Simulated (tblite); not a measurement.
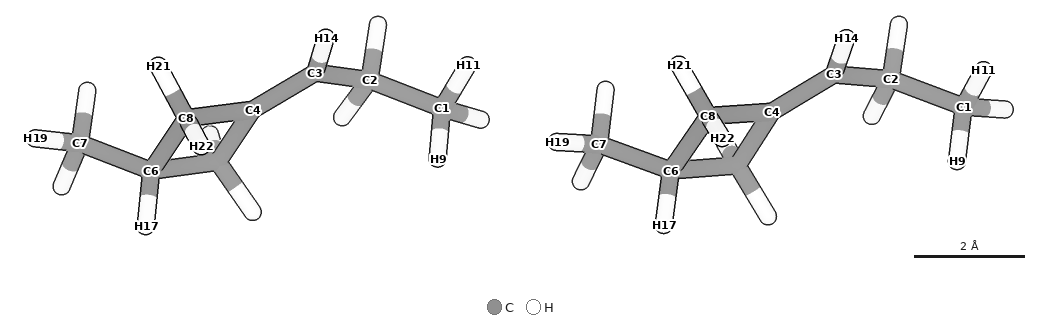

Two geometries of C8H14, drawn at one scale. One is the start of a relaxation, the other its converged end. The picture is a stick view, seen from a free direction.

The calculation used GFN2-xTB geometry optimisation, gas phase in tblite 0.8.0. 

Question: Which one is relaxed?

Answer: The right one is the relaxed one. The energy falls by 12.0 kcal/mol in 60 geometry steps. The atom that moves furthest after the best rigid fit is an H atom (0.25 Å). By element the largest moves are H 0.25 Å, C 0.09 Å. Some distances before and after: C–C 1.498 → 1.544 Å, C–C 1.483 → 1.528 Å, C–H 1.127 → 1.091 Å, C–C 1.489 → 1.505 Å. Among the angles between lasting bonds that change: C–C–H 108.0° → 114.6°, C–C–H 121.6° → 115.8°, C–C–C 139.2° → 133.5°.

Run time: the GFN2-xTB geometry optimisation behind this (22 atoms in its input) took 0.62 s of wall time on one thread of Arm Neoverse N1, with a peak memory of 0.18 GiB. The host was shared with other jobs, which can slow a run.
